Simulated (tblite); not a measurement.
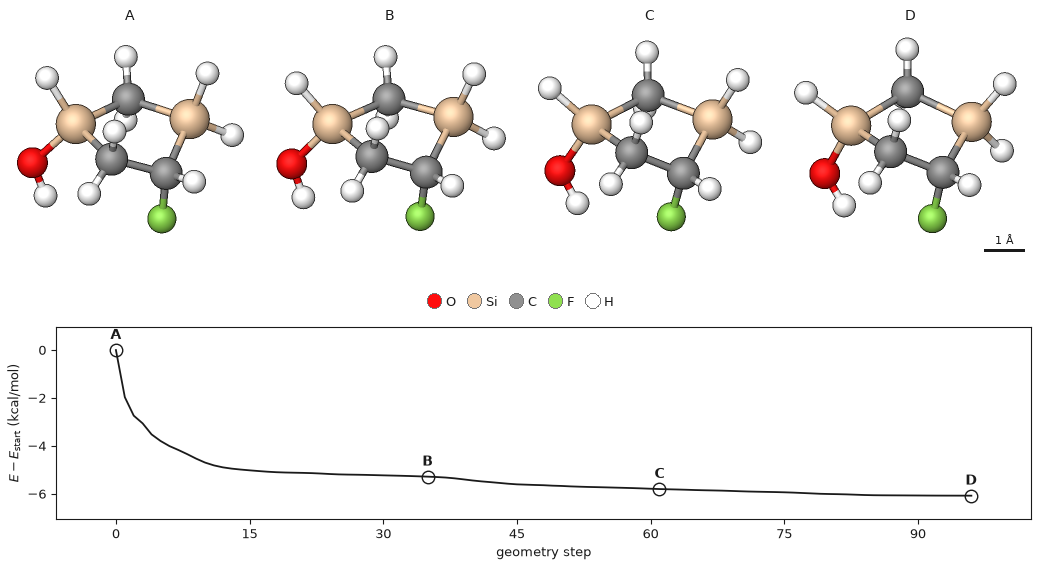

Frames of a relaxation of C₃H₉FOSi₂, marked on the history of the run. Style: ball-and-stick. Shown from a free direction.

Theory: GFN2-xTB geometry optimisation, gas phase in tblite 0.8.0. 

Q: Describe the path.

A: The atom that moves furthest after the best rigid fit is an H atom (0.71 Å). Largest moves by element: H 0.71 Å, O 0.44 Å, C 0.26 Å, F 0.24 Å, Si 0.14 Å. Near-neighbour distances that change, for instance: C–Si 1.890 → 1.929 Å, H–Si 1.493 → 1.456 Å, C–F 1.376 → 1.406 Å, C–Si 1.879 → 1.903 Å. Bond angles that change, for instance: C–Si–C 106.5° → 98.4°, C–Si–H 107.8° → 115.3°, C–Si–H 109.0° → 116.4°. Among other motions, torsion angles change about C–Si by about 30°, C–Si by about 25°, C–Si by about 25°. After 96 geometry steps the energy has fallen by 6.08 kcal/mol. Cost: 1.1 s on 1 thread of Arm Neoverse N1 (shared host). From step 0 to 35: an H atom moves most (0.32 Å), energy −5.28 kcal/mol. From step 35 to 61: an H atom moves most (0.39 Å), energy −0.52 kcal/mol. From step 61 to 96: an H atom moves most (0.33 Å), energy −0.28 kcal/mol.

```json
{"step": "0", "E − E(0), kcal/mol": "0.00"}
{"step": "1", "E − E(0), kcal/mol": "-1.97"}
{"step": "2", "E − E(0), kcal/mol": "-2.74"}
{"step": "3", "E − E(0), kcal/mol": "-3.06"}
{"step": "4", "E − E(0), kcal/mol": "-3.52"}
{"step": "5", "E − E(0), kcal/mol": "-3.79"}
{"step": "6", "E − E(0), kcal/mol": "-4.01"}
{"step": "7", "E − E(0), kcal/mol": "-4.17"}
{"step": "8", "E − E(0), kcal/mol": "-4.34"}
{"step": "9", "E − E(0), kcal/mol": "-4.53"}
{"step": "10", "E − E(0), kcal/mol": "-4.69"}
{"step": "15", "E − E(0), kcal/mol": "-5.02"}
{"step": "19", "E − E(0), kcal/mol": "-5.11"}
{"step": "24", "E − E(0), kcal/mol": "-5.17"}
{"step": "28", "E − E(0), kcal/mol": "-5.21"}
{"step": "33", "E − E(0), kcal/mol": "-5.26"}
{"step": "37", "E − E(0), kcal/mol": "-5.32"}
{"step": "42", "E − E(0), kcal/mol": "-5.51"}
{"step": "46", "E − E(0), kcal/mol": "-5.62"}
{"step": "51", "E − E(0), kcal/mol": "-5.69"}
{"step": "55", "E − E(0), kcal/mol": "-5.73"}
{"step": "60", "E − E(0), kcal/mol": "-5.79"}
{"step": "64", "E − E(0), kcal/mol": "-5.83"}
{"step": "69", "E − E(0), kcal/mol": "-5.88"}
{"step": "73", "E − E(0), kcal/mol": "-5.92"}
{"step": "78", "E − E(0), kcal/mol": "-5.98"}
{"step": "82", "E − E(0), kcal/mol": "-6.02"}
{"step": "87", "E − E(0), kcal/mol": "-6.06"}
{"step": "91", "E − E(0), kcal/mol": "-6.07"}
{"step": "96", "E − E(0), kcal/mol": "-6.08"}
```
